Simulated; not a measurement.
**Tc(0001) + 1 layer Al(111) / 5.0 Å vacuum / Tc(0001) under bias**

Aim: the current through Tc(0001) + 1 layer Al(111) / 5.0 Å vacuum / Tc(0001) against voltage, with the density solved under bias.

Calculated with an electronic-structure code; plane-wave DFT, PBE, PAW files; density and current solved under bias between two reservoirs (Landauer), atoms on ideal sites; PAW set dft+soft_1.

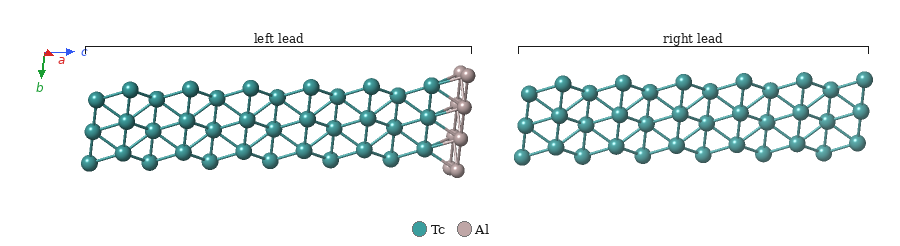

The starting structure, seen from the side, with the c axis across the page (technetium teal, aluminium light grey). 1×3×1 cells are drawn. Some periodic images of atoms are drawn too.

The cell holds 25 atoms: 24 Tc and 1 Al. Its edges and angles: a = 2.740 Å, b = 2.740 Å, c = 69.753 Å, α = 90.0°, β = 90.0°, γ = 120.0°. It derives from Tc and Al. Regions: left lead, 13 atoms (12 Tc and 1 Al); right lead, 12 atoms (12 Tc). Vacuum lies along c.

| Quantity | Value |
| --- | --- |
| conductance at 0 V | 3.5e13 S/m² |
| current density at -1 V | -5.99e13 A/m² |
| current density at -0.5 V | -2.13e13 A/m² |
| current density at 0.5 V | 1.99e13 A/m² |
| current density at 1 V | 5.63e13 A/m² |
| voltage drop at 1 V | 0.939 V |

**Reading.** The junction passes 5.6e13 A/m² at 1 V and has a conductance of 3.5e13 S/m² at 0 V. With 0.029 G0 per surface cell the junction is in the tunnelling regime. 93.9 % of the bias falls between the cuts in the two leads at 1 V, the rest at the reservoirs. From 0.5 to 1 V in size, I/V changes by a factor of 1.4 on the positive branch (superlinear) and 1.4 on the negative one (superlinear). At ±1 V the two directions differ by 6.4 % (3.3 % on the half mesh), too little to show a rectification. The leads' potential fails to repeat by up to 80 meV, more than the few hundredths of an eV wanted. The program's estimate of what unresolved edges and levels may hide is 1.1 times the current at worst; it passes a fifth at 0.5 V, so those currents, and ratios taken from them, are uncertain by as much. On every other k-point the current differs by up to 21 % (at -0.5 V), so the mesh isn't converged. Al(111) is compressed by 4.3 % in plane to fit Tc(0001).

What was the input of the first run?

A: The input that was run:

Input file input.yaml:

```yaml
crystal:
  lattice:
    - [2.74, 0.0, 0.0]
    - [-1.37, 2.3729096064, 0.0]
    - [0.0, 0.0, 69.7527346698]
  atoms:
    - { symbol: Tc, position: [0.3333333333, 0.6666666667, 0.1003544884] }
    - { symbol: Tc, position: [0.6666666667, 0.3333333333, 0.1318801341] }
    - { symbol: Tc, position: [0.3333333333, 0.6666666667, 0.1634057798] }
    - { symbol: Tc, position: [0.6666666667, 0.3333333333, 0.1949314255] }
    - { symbol: Tc, position: [0.3333333333, 0.6666666667, 0.2264570712] }
    - { symbol: Tc, position: [0.6666666667, 0.3333333333, 0.2579827169] }
    - { symbol: Tc, position: [0.3333333333, 0.6666666667, 0.2895083626] }
    - { symbol: Tc, position: [0.6666666667, 0.3333333333, 0.3210340083] }
    - { symbol: Tc, position: [0.3333333333, 0.6666666667, 0.352559654] }
    - { symbol: Tc, position: [0.6666666667, 0.3333333333, 0.3840852997] }
    - { symbol: Tc, position: [0.3333333333, 0.6666666667, 0.4156109454] }
    - { symbol: Tc, position: [0.6666666667, 0.3333333333, 0.4471365911] }
    - { symbol: Al, position: [0.0, 0.0, 0.4811816315] }
    - { symbol: Tc, position: [0.3333333333, 0.6666666667, 0.5528634089] }
    - { symbol: Tc, position: [0.6666666667, 0.3333333333, 0.5843890546] }
    - { symbol: Tc, position: [0.3333333333, 0.6666666667, 0.6159147003] }
    - { symbol: Tc, position: [0.6666666667, 0.3333333333, 0.647440346] }
    - { symbol: Tc, position: [0.3333333333, 0.6666666667, 0.6789659917] }
    - { symbol: Tc, position: [0.6666666667, 0.3333333333, 0.7104916374] }
    - { symbol: Tc, position: [0.3333333333, 0.6666666667, 0.7420172831] }
    - { symbol: Tc, position: [0.6666666667, 0.3333333333, 0.7735429288] }
    - { symbol: Tc, position: [0.3333333333, 0.6666666667, 0.8050685745] }
    - { symbol: Tc, position: [0.6666666667, 0.3333333333, 0.8365942202] }
    - { symbol: Tc, position: [0.3333333333, 0.6666666667, 0.8681198659] }
    - { symbol: Tc, position: [0.6666666667, 0.3333333333, 0.8996455116] }
kpoints:
  mp_grid: { grid: [8, 8, 1] }
hamiltonian:
  xc: pbe
  pseudopotentials: { kind: paw, paw: { Al: "soft_1/Al.paw" } }
scf:
  occupations: { method: fermi_dirac, width: 0.1 }
  max_iter: 80
output:
  current_voltage:
    leads: [[5, 7], [18, 20]]
    bias: [0.5, -0.5, 1.0, -1.0]
    kmesh: [24, 24]
    de: 0.036
    electrode_ends: [12, 13]
  write_potential: true
  write_density: true
  volumetric_format: npy
  elf: true
```

Launch:

```sh
$ dft run input.yaml --threads 4 --pin off --max-ram 15360MiB --backend cpu --events-out ev --progress --plain --runs-dir out
```

The run (SCF and current under bias, PBE, AlTc24, 25 atoms, k-mesh 8×8×1, cutoff 500 eV) took 33 min on 4 threads of Arm Neoverse V1, shared host.

[Logs are printed without paths, hosts, clocks, repeated set-up lines and the standing remarks that a program may print on its own settings, such as how far it seeks lower states.]

[Hosts, paths, dates, database ids (printed as entryN), source tags and the programs' standing remarks are cut or masked in the printed files.]
